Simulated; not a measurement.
**Single-point calculation, with input and output: GaBAs$_{2}$**

System: GaBAs$_{2}$ (8 atoms in the cell).
Method: DFT, r2SCAN, plane waves, PAW.

The structure was built on a prototype by a generator; it need not be a known phase. The run did not end well. The geometry comes from this level: r2SCAN.

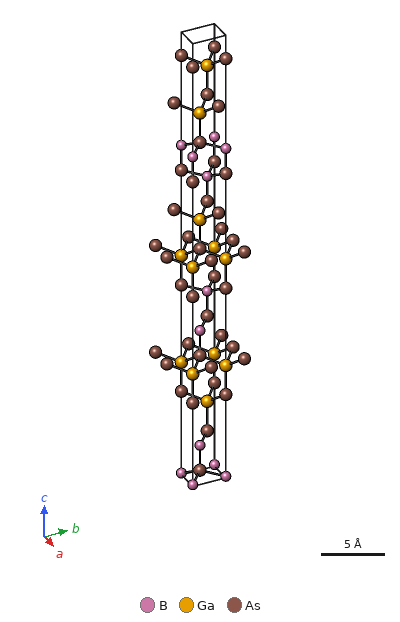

The structure as given in the input (ball-and-stick view of the cell 3 times as large as that of the calculation, set on its symmetry axes, seen slightly off an axis; bonded neighbours outside the cell are drawn too).

### Input
```yaml
crystal:
  lattice:
    - [1.8480102437, 1.0669492117, 12.2360823375]
    - [-1.8480102437, 1.0669492117, 12.2360823375]
    - [0.0, -2.1338984233, 12.2360823375]
  atoms:
    - { symbol: B, position: [0.9963561155, -0.0036438845, -0.0036438845] }
    - { symbol: B, position: [0.2555822336, 0.2555822336, 0.2555822336] }
    - { symbol: Ga, position: [0.5047690089, 0.5047690089, 0.5047690089] }
    - { symbol: Ga, position: [0.7458089152, 0.7458089152, 0.7458089152] }
    - { symbol: As, position: [0.3119618946, 0.3119618946, 0.3119618946] }
    - { symbol: As, position: [0.5712625732, 0.5712625732, 0.5712625732] }
    - { symbol: As, position: [0.8115427912, 0.8115427912, 0.8115427912] }
    - { symbol: As, position: [0.0527164678, 0.0527164678, 0.0527164678] }
kpoints:
  mp_grid: { grid: [6, 6, 6] }
hamiltonian:
  xc: r2scan
scf:
  occupations: { method: fixed }
dielectric: {}
```

Run on 4 threads of AMD EPYC (Zen 3), 189 GiB of memory available, shared host.

Run as:
```bash
dft run input.yaml --threads 4 --pin off --max-ram 6451MiB --backend cpu --events-out ev --progress --plain --runs-dir out
```

### Output
```
Engine: dft, x86_64-unknown-linux-gnu
Pseudopotentials: kind: paw
Pseudopotential: B, paw, valence charge 3, recommended cutoff 500 eV (meta_gga), B.paw
Pseudopotential: Ga, paw, valence charge 13, recommended cutoff 500 eV (meta_gga), Ga.paw
Pseudopotential: As, paw, valence charge 15, recommended cutoff 500 eV (meta_gga), As.paw
Functional definition: r2SCAN
  parameter k0 = 0.174
  parameter k1 = 0.065
  parameter a1 = 4.9479
  exchange = r2scan_x(k0 = k0, k1 = k1, a1 = a1)
  correlation = r2scan_c
Crystal: 8 atoms, lattice volume = 144.758 Å³
Basis set: ecut = 500 eV, 3699 PW (Γ), exchange–correlation on 384×384×384 points (64 copies of the dense FFT grid, shifted against one another)
Bands: 56, of which v1, the nominal top of the filled ones, is band 46 counted from 1 (45 counted from 0)
Symmetry: 6 space group operations
k-points: 68 of 216 (irreducible under 2 space group operations, time reversal used)
Non-local potential: B, projectors of the file, l = 0: 2, l = 1: 2, l = 2: 1
Non-local potential: Ga, projectors of the file, l = 0: 2, l = 1: 2, l = 2: 3, l = 3: 1
Non-local potential: As, projectors of the file, l = 0: 2, l = 1: 2, l = 2: 3, l = 3: 1
PAW form: soft (Blöchl's): semilocal exchange-correlation on the pseudo side does not see the compensation charge
PAW frozen core: B, regenerated for the run's functional (the file was generated under x = pbe(κ = 0.804, μ = 0.2195149727645171), c = pbe(β = 0.06672455060314922))
PAW frozen core: Ga, regenerated for the run's functional (the file was generated under x = pbe(κ = 0.804, μ = 0.2195149727645171), c = pbe(β = 0.06672455060314922))
PAW frozen core: As, regenerated for the run's functional (the file was generated under x = pbe(κ = 0.804, μ = 0.2195149727645171), c = pbe(β = 0.06672455060314922))
PAW one-centre angular grid: B, 302 points (default); XC on 160 Gauss nodes
PAW one-centre angular grid: Ga, 590 points (default); XC on 160 Gauss nodes
PAW one-centre angular grid: As, 590 points (default); XC on 160 Gauss nodes
Initial density: superposition of atomic densities (neutral atoms: chi_scale 0, normalization atom), corrected by the library's trained network
Initial wavefunctions: pseudopotential atomic-orbital guess
Functional: x = r2scan, c = r2scan; τ floored in thin density (d = 2e-4 eV/Å³)
SCF iter   1: F=—  HF=-27352.414598 eV  |F-HF|=—  |Δ(HF+E_count)|=         —  Δρ=7.89e-3  dr2=1.18e-1  dr2_τ=1.22e-1  ethr=1.77e-3  ⟨swp⟩=4.9  Hψ=12030  notcnv=0  defer=500
preconditioner: auto → Resta (q_TF=auto, 2.530 Å⁻¹)  ε∞=3.6  [insulator: Δε(μ)=0.657 eV  Ē_g=13.902 eV  n_scr=44 (ndim 8)  ℏωp=22.3 eV  f_vac=0.026  ε∞_Penn≈3.6]
SCF iter   2: F=—  HF=-27352.464020 eV  |F-HF|=—  |Δ(HF+E_count)|=   4.94e-2  Δρ=2.56e-3  dr2=1.01e-2  dr2_τ=3.79e-4  ethr=1.29e-4  ⟨swp⟩=2.6  Hψ=7775  notcnv=0  defer=544
SCF iter   3: F=—  HF=-27352.461982 eV  |F-HF|=—  |Δ(HF+E_count)|=   2.04e-3  Δρ=1.78e-3  dr2=3.19e-3  dr2_τ=3.60e-5  ethr=1.10e-5  ⟨swp⟩=2.3  Hψ=5489  notcnv=0  defer=544
SCF iter   4: F=—  HF=-27352.461861 eV  |F-HF|=—  |Δ(HF+E_count)|=   1.21e-4  Δρ=4.79e-4  dr2=3.38e-4  dr2_τ=5.25e-6  ethr=3.46e-6  ⟨swp⟩=2.0  Hψ=5467  notcnv=0  defer=544
SCF iter   5: F=—  HF=-27352.461824 eV  |F-HF|=—  |Δ(HF+E_count)|=   3.75e-5  Δρ=1.55e-4  dr2=3.22e-5  dr2_τ=4.35e-7  ethr=3.67e-7  ⟨swp⟩=2.0  Hψ=6692  notcnv=0  defer=526
SCF iter   6: F=—  HF=-27352.461835 eV  |F-HF|=—  |Δ(HF+E_count)|=   1.08e-5  Δρ=4.64e-5  dr2=4.34e-6  dr2_τ=4.89e-8  ethr=3.50e-8  ⟨swp⟩=3.0  Hψ=5978  notcnv=0  defer=350
SCF iter   7: F=—  HF=-27352.461850 eV  |F-HF|=—  |Δ(HF+E_count)|=   1.54e-5  Δρ=1.35e-5  dr2=3.76e-7  dr2_τ=4.74e-9  ethr=4.72e-9  ⟨swp⟩=2.0  Hψ=5685  notcnv=0  defer=270
SCF iter   8: F=—  HF=-27352.461850 eV  |F-HF|=—  |Δ(HF+E_count)|=   3.31e-8  Δρ=4.52e-6  dr2=2.98e-8  dr2_τ=4.71e-10  ethr=4.08e-10  ⟨swp⟩=2.0  Hψ=6506  notcnv=0  defer=270
SCF iter   9: F=—  HF=-27352.461850 eV  |F-HF|=—  |Δ(HF+E_count)|=   1.29e-8  Δρ=1.84e-6  dr2=6.92e-9  dr2_τ=7.00e-11  ethr=3.24e-11  ⟨swp⟩=2.0  Hψ=6392  notcnv=0  defer=270
SCF iter  10: F=—  HF=-27352.461850 eV  |F-HF|=—  |Δ(HF+E_count)|=   1.34e-9  Δρ=7.83e-7  dr2=9.14e-10  dr2_τ=1.42e-11  ethr=7.52e-12  ⟨swp⟩=2.0  Hψ=5671  notcnv=0  defer=270
SCF iter  11: F=-27352.461850 eV  HF=-27352.461850 eV  |F-HF|=7.28e-12  |Δ(HF+E_count)|=  1.75e-10  Δρ=2.02e-7  dr2=8.50e-11  dr2_τ=1.71e-12  ethr=1.00e-12  ⟨swp⟩=8.2  Hψ=15830  notcnv=0
SCF 1 converged in 11 iterations: F = -27352.461850 eV  dr2 = 8.50e-11
  greatest PAW one-centre occupation: 0.999 electrons in one spin orbital (limit 2), on the As atom at site 4 (counted from 0), in its partial waves of l = 2
```

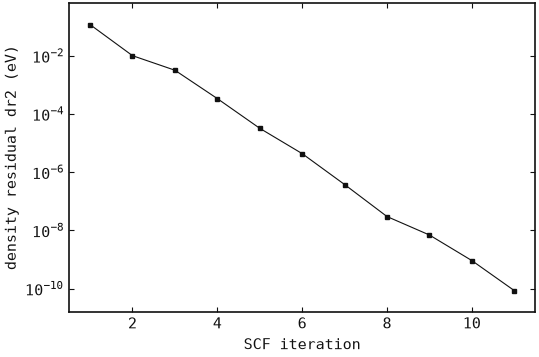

Convergence of the self-consistent field: density residual dr2 against the SCF iteration. The run ended after 11 iterations.

```
NSCF: frozen V_eff on 10 k-points
NSCF: frozen V_eff on 10 k-points
DFPT response loops at Γ: preconditioner auto → Resta (q_TF=auto, 2.530 Å⁻¹)  ε∞=11.8 (no band partly filled); β = 1.00, the filter's whole step (`scf.mixing.beta` (0.50) is not read by the response loops at its default; to damp them type it under 1.00, their step now; it binds the ground state too); Broyden in place of MSR1
WARN: field response: the 6×6×6 k-mesh looks too coarse for the field response at k = (0.0000, 0.0000, 0.0000), direct gap 0.441 eV: take ε∞, Z* and everything formed from them as unconverged in the mesh. The response there varies over an interband length of 2.50 Å as this mesh's differences read it, which a coarse mesh reads short; the mesh's real-space period, 22.2 Å, is under 14 times that, 35.0 Å: for the points inside a basis there was no room: the run's memory limit does not hold the making of the basis; else type a denser kpoints.mp_grid, and compare
```

### What the run reported

- outcome: stopped at the time limit
- space group (tolerance 0.01 Å): R3m (160)
- wall time: 4.6 min (CPU time 17 min)
- peak memory: 5.7 GiB

### Diagnosis

The run was cut off by its time limit, so the output is incomplete. Notes on the run: the k-point mesh is coarse for the field response.
